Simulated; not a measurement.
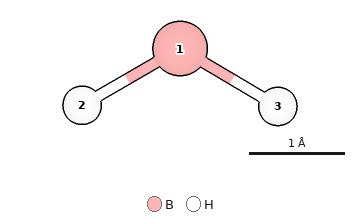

**Figure 1.** The structure as given in the input (ball-and-stick view, seen on its broad side; atoms are numbered from 1 in the order of the input). Bond lengths as drawn: B–H 1.20 Å.

BH2: geometry relaxation

- system: BH2, multiplicity 2
- method: B3LYP/def2-SVP, UKS

Figures and captions count atoms from 1; the log counts them from 0 in places.

The input:
```yaml
crystal:
  periodic: [false, false, false]
  atoms:
    - {symbol: B, position_ang: [-0.619200, 0.876300, -0.693900]}
    - {symbol: H, position_ang: [-1.226400, 0.135900, -1.414800]}
    - {symbol: H, position_ang: [-0.762800, 2.058300, -0.813400]}
basis:
  gaussian:
    orbitals: def2-SVP
magnetization:
  spin_polarized: true
  initial_magnetization: 1
hamiltonian:
  xc: {name: B3LYP}
relax: {}
```

Run on 1 thread of Arm Neoverse V2, 24 GiB of memory available, shared host.

Launched with:
```bash
dft run molecule.yaml --threads 1 --pin off --max-ram 3480MiB --events-out events.jsonl --progress --plain --runs-dir runs
```

The program's output:
```
The last accepted step is kept in runs//last_step.txt (removed where the run ends without a failure and the disk answers)
Functional definition: B3LYP
  name "B3LYP"
  parameter a0 = 0.2
  parameter ax = 0.72
  parameter ac = 0.81
  exchange = (1 - a0 - ax)*slater_x + ax*b88_x + a0*exact_x
  correlation = (1 - ac)*vwn_rpa_c + ac*lyp_c
271 factors; integrals over basis functions are off by at most 5.3e-4 eV
mean field evaluation 1: about -704.7605 eV, gradient 6.5e0 eV
mean field evaluation 2: about -705.0771 eV, gradient 2.5e0 eV
mean field evaluation 4: about -705.1343 eV, gradient 1.0e-1 eV
mean field evaluation 8: about -705.1325 eV, gradient 5.7e-4 eV
mean field evaluation 16: about -705.1325 eV, gradient 8.0e-6 eV
mean field -705.13248896 eV, -25.9131410133 hartree, gradient 8.0e-6 eV, S^2 0.750945; 1 other end points of the search recorded, 0 dependent functions left out
the calculation of the forces begins
reference -705.13266453 eV, -25.9131474652 hartree; 4, 3 occupied and 20, 21 virtual orbitals, 271 factors
relax step   1: F+E_penalty+E_count = -705.13248896 eV  Δ(F+E_penalty+E_count) = +0.000e0 eV  max|allowed force component| = 4.169e-1 eV/Å  Δτ_max = 0.0000 Å  (28 SCF iters, accepted)
these checks for a lower state are left out or cut short: starts, cluster_reference, orbital_swaps, neighbouring_geometries, increment
271 factors; integrals over basis functions are off by at most 5.6e-4 eV
mean field -705.16934511 eV, -25.9144954518 hartree, gradient 6.6e-5 eV, S^2 0.751060; 0 other end points of the search recorded, 0 dependent functions left out
the calculation of the forces begins
reference -705.16951581 eV, -25.9145017248 hartree; 4, 3 occupied and 20, 21 virtual orbitals, 271 factors
relax step   2: F+E_penalty+E_count = -705.16934511 eV  Δ(F+E_penalty+E_count) = -3.686e-2 eV  max|allowed force component| = 1.129e-1 eV/Å  Δτ_max = 0.0574 Å  (22 SCF iters, accepted)
these checks for a lower state are left out or cut short: starts, cluster_reference, orbital_swaps, neighbouring_geometries, increment
271 factors; integrals over basis functions are off by at most 5.5e-4 eV
mean field -705.17027271 eV, -25.9145295404 hartree, gradient 2.5e-5 eV, S^2 0.751082; 0 other end points of the search recorded, 0 dependent functions left out
the calculation of the forces begins
reference -705.17044262 eV, -25.9145357846 hartree; 4, 3 occupied and 20, 21 virtual orbitals, 271 factors
relax step   3: F+E_penalty+E_count = -705.17027271 eV  Δ(F+E_penalty+E_count) = -9.276e-4 eV  max|allowed force component| = 3.887e-2 eV/Å  Δτ_max = 0.0073 Å  (21 SCF iters, accepted)
these checks for a lower state are left out or cut short: starts, cluster_reference, orbital_swaps, neighbouring_geometries, increment
271 factors; integrals over basis functions are off by at most 5.4e-4 eV
mean field evaluation 32: about -705.1704 eV, gradient 2.9e-5 eV
mean field -705.17035830 eV, -25.9145326860 hartree, gradient 5.3e-5 eV, S^2 0.751086; 0 other end points of the search recorded, 0 dependent functions left out
the calculation of the forces begins
reference -705.17052807 eV, -25.9145389249 hartree; 4, 3 occupied and 20, 21 virtual orbitals, 271 factors
relax step   4: F+E_penalty+E_count = -705.17035830 eV  Δ(F+E_penalty+E_count) = -8.560e-5 eV  max|allowed force component| = 7.142e-3 eV/Å  Δτ_max = 0.0017 Å  (20 SCF iters, accepted)
```

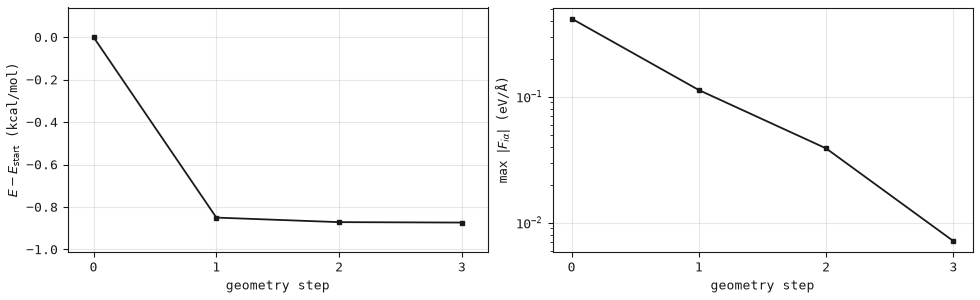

**Figure 2.** Progress of the relaxation, step by step (the first geometry is step 0 here and step 1 in the log).

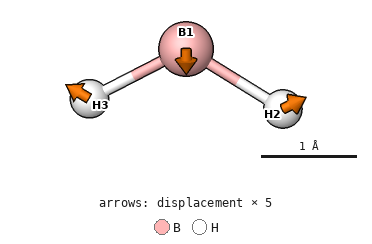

**Figure 3.** The starting structure with the displacements as orange arrows, magnified 5 times (ball-and-stick view, seen at an oblique angle). The two geometries are laid on each other by the best rigid fit. The energy falls by 0.87 kcal/mol in 3 geometry steps. Largest force component: 0.42 eV/Å at the start, 0.0071 eV/Å at the end. The largest moves after the best rigid fit, 0.060 Å, are those of H2 and H3. Largest moves by element: H 0.060 Å, B 0.059 Å. Among the angles that change: H2–B1–H3 119.3° → 129.1°. (Atoms are counted from 1 in the order of the input.)

```
271 factors; integrals over basis functions are off by at most 5.4e-4 eV
mean field -705.17035830 eV, -25.9145326860 hartree, gradient 5.3e-5 eV, S^2 0.751086; 2 other end points of the search recorded, 0 dependent functions left out
the calculation of the forces begins
reference -705.17052807 eV, -25.9145389249 hartree; 4, 3 occupied and 20, 21 virtual orbitals, 271 factors
Total energy: -705.17052807 eV, -25.9145389249 hartree
Atom 0 at    -0.655762     0.897192    -0.734848 Å, force     0.001131    -0.000673     0.001265 eV/Å
Atom 1 at    -1.219705     0.076944    -1.409373 Å, force    -0.002205    -0.006468    -0.002760 eV/Å
Atom 2 at    -0.732933     2.096364    -0.777879 Å, force     0.001074     0.007142     0.001494 eV/Å
Dipole moment:    -0.065347     0.038623    -0.073139 e Å
```

Trajectory as extended XYZ (Å, eV, eV/Å), 4 frames, from step=1 to step=4:
```
3
Properties=species:S:1:pos:R:3:forces:R:3 step=1 energy=-705.13249
B    -0.6192    0.8763   -0.6939   -0.2638   0.1125  -0.2969
H    -1.2264    0.1359   -1.4148    0.0533  -0.4169   0.0452
H    -0.7628    2.0583   -0.8134    0.2106   0.3044   0.2518
3
Properties=species:S:1:pos:R:3:forces:R:3 step=2 energy=-705.16935
B    -0.6502    0.8941   -0.7286   -0.1006   0.0487  -0.1129
H    -1.2224    0.0790   -1.4124    0.0697   0.0489   0.0814
H    -0.7358    2.0974   -0.7812    0.0309  -0.0976   0.0316
3
Properties=species:S:1:pos:R:3:forces:R:3 step=3 energy=-705.17027
B    -0.6547    0.8966   -0.7337   -0.0289   0.0149  -0.0324
H    -1.2205    0.0762   -1.4103    0.0224   0.0240   0.0264
H    -0.7332    2.0977   -0.7782    0.0065  -0.0389   0.0060
3
Properties=species:S:1:pos:R:3:forces:R:3 step=4 energy=-705.17036
B    -0.6558    0.8972   -0.7348    0.0011  -0.0007   0.0013
H    -1.2197    0.0769   -1.4094   -0.0022  -0.0065  -0.0028
H    -0.7329    2.0964   -0.7779    0.0011   0.0071   0.0015
```

Key numbers:

```json
{"quantity": "outcome", "value": "converged"}
{"quantity": "total energy", "value": "−25.914539 hartree"}
{"quantity": "basis functions", "value": "24"}
{"quantity": "largest force", "value": "0.007 eV/Å"}
{"quantity": "⟨S²⟩", "value": "0.751"}
{"quantity": "SCF solution under orbital rotations", "value": "stable"}
{"quantity": "dipole moment", "value": "0.51 D"}
{"quantity": "wall time", "value": "1.4 s"}
{"quantity": "peak memory", "value": "0.084 GiB"}
```
